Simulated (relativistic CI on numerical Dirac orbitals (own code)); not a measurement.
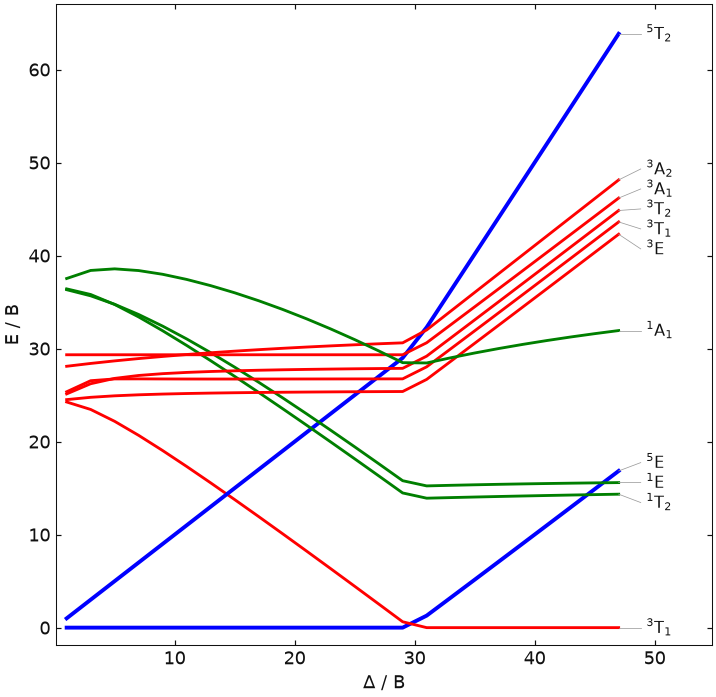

Term energies above the ground term against the cubic field splitting, with B = 710 cm⁻¹, C = 3,610 cm⁻¹. Parametric ligand-field model of a d shell (Racah B and C, crystal field, no spin-orbit coupling), computed by exact diagonalisation. Parity subscripts are left off.

> Which d count and geometry does this diagram belong to?

d⁴ in an octahedral field (d⁶ in a tetrahedral field gives the same diagram). The ground state changes: ⁵E from Δ/B = 1.00, then ³T₁ from Δ/B = 31.0. This is a change of spin, from S = 2.0 to S = 1.0, between Δ/B = 29.0 and Δ/B = 31.0. At Δ/B = 27.0 the lowest spin-allowed transitions from ⁵E go to ⁵T₂ at 19,200 cm⁻¹ (522 nm).
